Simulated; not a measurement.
# NiSb in the NiAs structure: does it carry moments?

Several magnetic starts are tried on NiSb in the NiAs structure.

Calculated with an electronic-structure code; PBEsol with U = 6.6 eV on Ni d, ortho-atomic projectors; plane waves, U on orthogonalised atomic orbitals unless named otherwise, collinear spin, no spin–orbit coupling.

## Step 1: Set-up

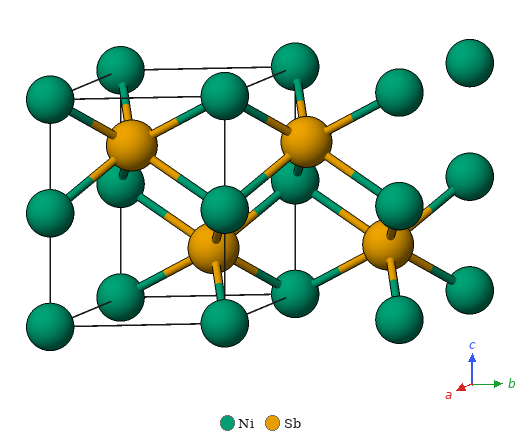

Start, viewed slightly off an axis; nickel teal, antimony orange. 1×2×1 cells are drawn. Bonds to atoms that aren't drawn are left out. Some periodic images of atoms are drawn too.

Structure file:

```cif
data_structure
_symmetry_space_group_name_H-M 'P 1'
_symmetry_Int_Tables_number 1
_cell_length_a 3.9382
_cell_length_b 3.9382
_cell_length_c 5.1815
_cell_angle_alpha 90.000
_cell_angle_beta 90.000
_cell_angle_gamma 120.000
_cell_volume 69.60
loop_
_atom_site_label
_atom_site_type_symbol
_atom_site_fract_x
_atom_site_fract_y
_atom_site_fract_z
_atom_site_occupancy
Ni1 Ni 0.00000 0.00000 0.00000 1
Ni2 Ni 0.00000 0.00000 0.50000 1
Sb3 Sb 0.33333 0.66667 0.25000 1
Sb4 Sb 0.66667 0.33333 0.75000 1
```

This cell was built for the study (NiAs prototype, lattice guessed from radii), not taken from an experiment; the compound need not form in this structure.

The cell was relaxed beforehand under PBE with U = 6.9 eV on Ni d, ortho-atomic projectors, from parallel moments.

## Step 2: Which atoms carry moments

One run in the crystal's own cell, under PBEsol with U = 6.6 eV on Ni d, ortho-atomic projectors, shows which elements keep a moment. Transition or f elements with 0.3 μB or more enter the spin model; moments induced on other atoms do not.

input.yaml

```yaml
crystal:
  lattice:
    - [3.938220511, 0.0, 0.0]
    - [-1.969110256, 3.410599008, 0.0]
    - [0.0, 0.0, 5.181509139]
  atoms:
    - { symbol: Ni, position: [0.0, 0.0, 0.0], spin: 1.0 }
    - { symbol: Ni, position: [0.0, 0.0, 0.5], spin: 1.0 }
    - { symbol: Sb, position: [0.333333333, 0.666666667, 0.25] }
    - { symbol: Sb, position: [0.666666667, 0.333333333, 0.75] }
magnetization:
  spin_polarized: true
kpoints:
  mp_grid: { grid: [11, 11, 8] }
hamiltonian:
  xc: pbesol
  hubbard:
    sites: [{ species: Ni, l: d, u_eff: 6.6 }]
    projectors: ortho-atomic
scf:
  occupations: { method: fermi_dirac, width: 0.1 }
output:
  eigenvalues: true
```

Run with:

```
dft run input.yaml --threads 4 --pin off --max-ram 8192MiB --backend cpu --events-out ev --progress --plain --runs-dir out
```

Numbers of over 12 decimals in the logs are rounded to 6 here.

Log:

```text
Engine: dft, aarch64-unknown-linux-gnu
Pseudopotentials: kind: paw
Pseudopotential: Ni, paw, valence charge 18, recommended cutoff 420 eV (normal), Ni.paw
Pseudopotential: Sb, paw, valence charge 15, recommended cutoff 420 eV (normal), Sb.paw
Functional definition: PBEsol
  exchange = pbesol_x
  correlation = pbesol_c
Crystal: 4 atoms, lattice volume = 69.596 Å³
Basis set: ecut = 420 eV, 1385 PW (Γ)
Bands: 41, of which v1, the nominal top of the filled ones, is band 33 counted from 1 (32 counted from 0)
Symmetry: 24 space group operations
Space group: P63/mmc (ITA 194), of the structure as read, at distance tolerance 4.1e-5 Å
Magnetic group: BNS 194.263 (UNI 1493), of the structure as read, at distance tolerance 4.1e-5 Å
k-points: 80 of 968
Non-local potential: Ni, projectors of the file, l = 0: 3, l = 1: 2, l = 2: 3, l = 3: 1
Non-local potential: Sb, projectors of the file, l = 0: 2, l = 1: 2, l = 2: 2, l = 3: 2
PAW form: soft (Blöchl's): semilocal exchange-correlation on the pseudo side does not see the compensation charge
PAW frozen core: Ni, regenerated for the run's functional, and the local potential with it (the file was generated under x = pbe(κ = 0.804, μ = 0.219515), c = pbe(β = 0.066725))
PAW frozen core: Sb, regenerated for the run's functional, and the local potential with it (the file was generated under x = pbe(κ = 0.804, μ = 0.219515), c = pbe(β = 0.066725))
PAW one-centre angular grid: Ni, 590 points (default); XC on 64 Gauss nodes
PAW one-centre angular grid: Sb, 590 points (default); XC on 64 Gauss nodes
Initial density: superposition of atomic densities (chi_scale 0.1, normalization cell)
Starting moments: Σ|m| = 2 μB on 2 of 4 sites
Initial wavefunctions: pseudopotential atomic-orbital guess
Functional: x = pbesol(κ = 0.804, μ = 0.123457), c = pbesol(β = 0.046)
SCF iter   1: F=—  HF=-24425.196280 eV  |F-HF|=—  |Δ(HF+E_count)|=         —  Δρ=1.64e-1 (↑4.54e-2 ↓1.64e-1)  dr2=2.76e1  dr2_m=2.45e0  M=0.245 μB ∫|m|=0.410 μB  β_m=0.30  ethr=3.10e-3  ⟨swp⟩=7.0  Hψ=25656  notcnv=0  defer=27
preconditioner: auto → Kerker (q_TF=auto, 2.704 Å⁻¹)  [metal: Δε(μ)=0.044 eV  Ē_g=19.178 eV  σ=0.100 eV  W_gap=0.11  n_scr=22 (ndim 8)  ℏωp=31.5 eV  f_vac=0.000  D(μ)=1.35/eV (n_scr^D=8)]
spin=Collinear: Kerker preconditioning applied to the charge; magnetization (m = ρ↑ − ρ↓) channel mixes plain (no charge-response kernel on spin).
SCF iter   2: F=—  HF=-24422.730583 eV  |F-HF|=—  |Δ(HF+E_count)|=    2.47e0  Δρ=4.95e-2 (↑3.45e-2 ↓4.95e-2)  dr2=3.27e0  dr2_m=8.31e-1  M=0.365 μB ∫|m|=0.602 μB  β_m=0.30  ethr=3.10e-3  ⟨swp⟩=3.3  Hψ=15146  notcnv=0  defer=266
[...]
SCF 1 converged in 18 iterations: F = -24422.032393 eV  dr2 = 3.51e-10
[...]
Symmetry: 1 space group operations
k-points: 485 of 968 (time reversal used)
[...]
spin=Collinear: Kerker preconditioning applied to the charge; magnetization (m = ρ↑ − ρ↓) channel mixes plain (no charge-response kernel on spin).
[...]
an SCF from ferromagnetic starting moments (1.00, 1.00, 0.00, 0.00 Bohr magnetons, atom by atom) was given up at its iteration 6, no further under the state that the run had reached than its residuals left open, since its moments had collapsed: that state stands; the SCF set out from the atoms and, under a Hubbard term, can stand on another filling of the shells than the run's state, so that by this SCF it is not known whether that order lies lower
WARN: the starting moments were not kept: the SCF closed with an absolute magnetisation of 1.2e-5 μB, where they sum to 2 μB in size (2 sites). That is at most 0.1 of that sum. Measured as dr2_m measures the in/out step, that magnetisation stands 1.3e-10 eV from none, at or under the dr2_threshold of 1.0e-7 eV: it is no larger than a step whose dr2_m would equal this threshold. The system may hold no moment; this SCF [...]
SCF converged after 18 iterations
Magnetization: -0.0000 μB (33.0000 up, 33.0000 down)
Absolute magnetization: 0.0000 μB (∫|ρ↑−ρ↓|, with the PAW one-centre terms)
Spin contamination: 0.0000 ħ² per cell (⟨S²⟩ above its minimum at these occupations)
Per-site moments (μB) at R_I (Å): [(-4.886976324912762e-6, 1.068686), (-4.8869763250451294e-6, 1.068686), (3.6951968786446665e-7, 1.079447), (3.695196877543528e-7, 1.079447)]
Free energy (F): -24422.032393 eV
Harris-Foulkes:  -24422.032393 eV  (|F-HF|=2.11e-10)
Internal energy: -24421.980166 eV  (E = F + TS)
E sigma→0 (E₀):  -24422.006280 eV
Entropy (-TS):   -0.052227 eV (-13.057 meV/atom)
Fermi energy:    14.407470 eV
--- Per-component energies (eV) ---
  E_band       = -893.670011
  E_kinetic    = 995.194299
  E_local      = -11212.446206  (includes V_loc(G=0)·N_el)
  E_nonlocal   = 2031.819759
  E_hartree    = 4920.083890
  E_xc         = -444.369638
  E_vxc        = -412.701665  (∫ρ·V_xc dr)
  E_hubbard    = 4.829890  (on-site DFT+U / exact-exchange correction)
  E_vhub       = -50.918363  (the Hubbard potential's part of the band-sum identity)
  E_paw        = -12216.728335  (= ΣΔE_a)
  E_vpaw       = -2084.788425  (= ΣTr[D̂ρ^β])
  E_aug_tail   = 0.000946  (compensation charges beyond the density's cutoff)
  E_ewald      = -8501.423064
  E_core_change = 1.058292  (= ΣΔE_core)
  E_smearing   = -0.052227  (= −TS)
  E_closure    = -0.000000  (closes the sum)
  Σ components = -24422.032393   (vs F -24422.032393, Δ=0.00e0)
--- Band table (eV; the first three rows and the last of 160) ---
  k-point 0 ↑: bands = [... 29 lower, 12.3029, 13.7002, 15.4118, 15.4118, 17.1014, 17.1014, 17.8908, 18.5249, ... 4 higher]
  k-point 1 ↑: bands = [... 29 lower, 12.1798, 13.6577, 15.5645, 15.5645, 17.0957, 17.0957, 18.0493, 18.0583, ... 4 higher]
  k-point 2 ↑: bands = [... 29 lower, 11.8848, 13.6320, 15.9386, 15.9386, 17.0384, 17.0651, 17.0651, 18.4994, ... 4 higher]
  k-point 79 ↓: bands = [... 29 lower, 11.3814, 12.2190, 12.2190, 12.7180, 12.7180, 18.6931, 18.6931, 21.6855, ... 4 higher]
Occupation matrices written to <dir>
```

The job ended after 47 s (4 threads of Arm Neoverse V2, shared host; peak memory 2.2 GiB; 3 min of CPU time).

The column dr2 measures how far the density is from self-consistency, as an energy; F and HF (Harris–Foulkes) agree once it is small.

No atom keeps a moment above 0.05 μB.

The run ends non-magnetic; no element reaches 0.3 μB.

## Step 3: Parallel+ start

The parallel start is run again with a narrower occupation width, which is kinder to small moments.

input.yaml: that of step 2 with these lines changed.

```diff
@@ -20,3 +20,3 @@
 scf:
-  occupations: { method: fermi_dirac, width: 0.1 }
+  occupations: { method: fermi_dirac, width: 0.08 }
 output:
```

Log:

```text
[...]
Crystal: 4 atoms, lattice volume = 69.596 Å³
Basis set: ecut = 420 eV, 1385 PW (Γ)
Bands: 41, of which v1, the nominal top of the filled ones, is band 33 counted from 1 (32 counted from 0)
[... 1 set-up line left out ...]
[...]
k-points: 80 of 968
[...]
Starting moments: Σ|m| = 2 μB on 2 of 4 sites
[...]
SCF iter   1: F=—  HF=-24425.188258 eV  |F-HF|=—  |Δ(HF+E_count)|=         —  Δρ=1.64e-1 (↑4.53e-2 ↓1.64e-1)  dr2=2.76e1  dr2_m=2.45e0  M=0.242 μB ∫|m|=0.410 μB  β_m=0.30  ethr=3.10e-3  ⟨swp⟩=6.8  Hψ=25578  notcnv=0  defer=22
[...]
SCF iter  18: F=-24422.022971 eV  HF=-24422.022971 eV  |F-HF|=1.78e-10  |Δ(HF+E_count)|=  1.56e-10  Δρ=4.22e-7 (↑3.60e-7 ↓4.22e-7)  dr2=3.94e-10  dr2_m=1.59e-11  M=-0.000 μB ∫|m|=0.000 μB  ethr=9.46e-12  ⟨swp⟩=1.0  Hψ=13631  notcnv=0
SCF 1 converged in 18 iterations: F = -24422.022971 eV  dr2 = 3.94e-10
[...]
[... 1 set-up line left out ...]
k-points: 485 of 968 (time reversal used)
[...]
SCF converged after 18 iterations
Magnetization: -0.0000 μB (33.0000 up, 33.0000 down)
Absolute magnetization: 0.0000 μB (∫|ρ↑−ρ↓|, with the PAW one-centre terms)
[...]
Per-site moments (μB) at R_I (Å): [(-5.35272299605895e-6, 1.068686), (-5.352722996322511e-6, 1.068686), (3.9463983046642193e-7, 1.079447), (3.946398303870968e-7, 1.079447)]
Free energy (F): -24422.022971 eV
[...]
Internal energy: -24421.989298 eV  (E = F + TS)
E sigma→0 (E₀):  -24422.006134 eV
Entropy (-TS):   -0.033673 eV (-8.418 meV/atom)
Fermi energy:    14.406309 eV
[...]
--- Band table (eV; the first three rows and the last of 160) ---
  k-point 0 ↑: bands = [... 29 lower, 12.3034, 13.6994, 15.4116, 15.4116, 17.1012, 17.1012, 17.8907, 18.5246, ... 4 higher]
  k-point 1 ↑: bands = [... 29 lower, 12.1803, 13.6569, 15.5642, 15.5642, 17.0956, 17.0956, 18.0492, 18.0579, ... 4 higher]
  k-point 2 ↑: bands = [... 29 lower, 11.8851, 13.6313, 15.9384, 15.9384, 17.0380, 17.0650, 17.0650, 18.4993, ... 4 higher]
  k-point 79 ↓: bands = [... 29 lower, 11.3807, 12.2189, 12.2189, 12.7183, 12.7183, 18.6929, 18.6929, 21.6853, ... 4 higher]
Occupation matrices written to <dir>
```

Wall time 47 s (4 threads); peak memory 2.2 GiB; 3 min of CPU time.

No atom keeps a moment above 0.05 μB.

The run ends non-magnetic.

## Step 4: Compensated q=(0,1/2,0) +−+− start

Some crystals lose a parallel moment but keep an opposed one, so this pattern is tried.

input.yaml, the sections that differ from step 3:

```yaml
crystal:
  lattice:
    - [3.938220511, 0.0, 0.0]
    - [-3.938220512, 6.821198016, 0.0]
    - [0.0, 0.0, 5.181509139]
  atoms:
    - { symbol: Ni, position: [0.0, 0.0, 0.0], spin: 1.0 }
    - { symbol: Ni, position: [0.0, 0.5, 0.0], spin: -1.0 }
    - { symbol: Ni, position: [0.0, 0.0, 0.5], spin: 1.0 }
    - { symbol: Ni, position: [0.0, 0.5, 0.5], spin: -1.0 }
    - { symbol: Sb, position: [0.333333333, 0.3333333335, 0.25] }
    - { symbol: Sb, position: [0.333333333, 0.8333333335, 0.25] }
    - { symbol: Sb, position: [0.666666667, 0.1666666665, 0.75] }
    - { symbol: Sb, position: [0.666666667, 0.6666666665, 0.75] }
kpoints:
  mp_grid: { grid: [12, 6, 8] }
output:
  eigenvalues: true
  write_density: true
  write_potential: true
  elf: true
  volumetric_format: npy
# magnetization, hamiltonian, scf: as in step 3
```

Log:

```text
[...]
Crystal: 8 atoms, lattice volume = 139.193 Å³
Basis set: ecut = 420 eV, 2743 PW (Γ)
Bands: 82, of which v1, the nominal top of the filled ones, is band 66 counted from 1 (65 counted from 0)
Symmetry: 8 space group operations
[...]
k-points: 125 of 576
[...]
Starting moments: Σ|m| = 4 μB on 4 of 8 sites
[...]
k-point 1 ↑: bands = [... 62 lower, 12.6649, 13.6602, 14.1613, 15.5650, 15.5650, 15.9449, 17.0962, 17.0962, ... 12 higher]
  k-point 2 ↑: bands = [... 62 lower, 13.2359, 13.6339, 14.8093, 15.9392, 15.9392, 16.7201, 16.7671, 17.0377, ... 12 higher]
  k-point 124 ↓: bands = [... 62 lower, 12.3826, 12.3826, 13.0409, 13.0409, 13.0409, 13.0409, 18.1297, 18.1297, ... 12 higher]
Occupation matrices written to <dir>
[key lines of the parts left out:]
SCF converged after 18 iterations
Magnetization: 0.0000 μB (66.0000 up, 66.0000 down)
Free energy (F): -48844.046476 eV
Fermi energy:    14.422238 eV
```

Elapsed: 3.8 min, on 4 threads; peak memory 4.9 GiB.

No atom keeps a moment above 0.05 μB.

The run ends non-magnetic.

## Step 5: Compensated q=(0,1/2,1/2) +−+− start

Some crystals lose a parallel moment but keep an opposed one, so this pattern is tried.

This run holds the same structure in another cell (c 5.182 → 6.508 Å, α 90.0 → 52.8°, β 90.0 → 107.6°).

input.yaml, the sections that differ from step 4:

```yaml
crystal:
  lattice:
    - [3.938220511, 0.0, 0.0]
    - [-3.938220512, 6.821198016, 0.0]
    - [-1.969110256, 3.410599008, 5.181509139]
  atoms:
    - { symbol: Ni, position: [0.0, 0.0, 0.0], spin: 1.0 }
    - { symbol: Ni, position: [0.0, 0.5, 0.0], spin: -1.0 }
    - { symbol: Ni, position: [0.0, 0.75, 0.5], spin: 1.0 }
    - { symbol: Ni, position: [0.0, 0.25, 0.5], spin: -1.0 }
    - { symbol: Sb, position: [0.333333333, 0.2083333335, 0.25] }
    - { symbol: Sb, position: [0.333333333, 0.7083333335, 0.25] }
    - { symbol: Sb, position: [0.666666667, 0.7916666665, 0.75] }
    - { symbol: Sb, position: [0.666666667, 0.2916666665, 0.75] }
kpoints:
  mp_grid: { grid: [11, 11, 11] }
output:
  eigenvalues: true
# magnetization, hamiltonian, scf: as in step 4
```

Log:

```text
[... 7 set-up lines left out ...]
Crystal: 8 atoms, lattice volume = 139.193 Å³
Basis set: ecut = 420 eV, 2729 PW (Γ)
Bands: 82, of which v1, the nominal top of the filled ones, is band 66 counted from 1 (65 counted from 0)
Symmetry: 4 space group operations
[...]
SCF iter  18: F=-48844.044164 eV  HF=-48844.044164 eV  |F-HF|=8.73e-11  |Δ(HF+E_count)|=  6.98e-10  Δρ=5.37e-7 (↑5.37e-7 ↓5.37e-7)  dr2=1.03e-9  dr2_m=1.64e-10  M=0.000 μB ∫|m|=0.000 μB  β_m=1.00  ethr=4.05e-11  ⟨swp⟩=1.0  Hψ=39605  notcnv=0
SCF iter  19: F=-48844.044164 eV  HF=-48844.044164 eV  |F-HF|=3.64e-11  |Δ(HF+E_count)|=  3.13e-10  Δρ=2.07e-7 (↑2.07e-7 ↓2.07e-7)  dr2=7.54e-11  dr2_m=3.41e-11  M=0.000 μB ∫|m|=0.000 μB  ethr=1.00e-12  ⟨swp⟩=1.7  Hψ=45345  notcnv=0
SCF 1 converged in 19 iterations: F = -48844.044164 eV  dr2 = 7.54e-11
[...]
```

It took 6.2 min on 4 threads; peak memory 4.6 GiB.

The run was stopped unfinished when the time set aside for it ran out, so what it printed is not taken as a result.

## Step 6: Summary of results

```yaml
start_parallel: non-magnetic
start_compensated_q_0_1_over_2_0: non-magnetic
```

What this shows: NiSb in the NiAs structure keeps no moment at this level from any start that finished. The cell was built from a prototype and relaxed; a distortion that needs a larger cell, or another structure that the compound may prefer, is not captured.

[Logs and program files are shortened in this print: banners, set-up blocks, solver, clock and traceback lines can be left out without a mark of their own.]

[Logs are printed without paths, hosts, clocks, repeated set-up lines and the standing remarks that a program may print on its own settings, such as how far it seeks lower states.]

[Hosts, paths, dates, database ids (printed as entryN), source tags and the programs' standing remarks are cut or masked in the printed files.]

[Where a cell is said to come from a database of computed structures, the database is the Materials Project.]
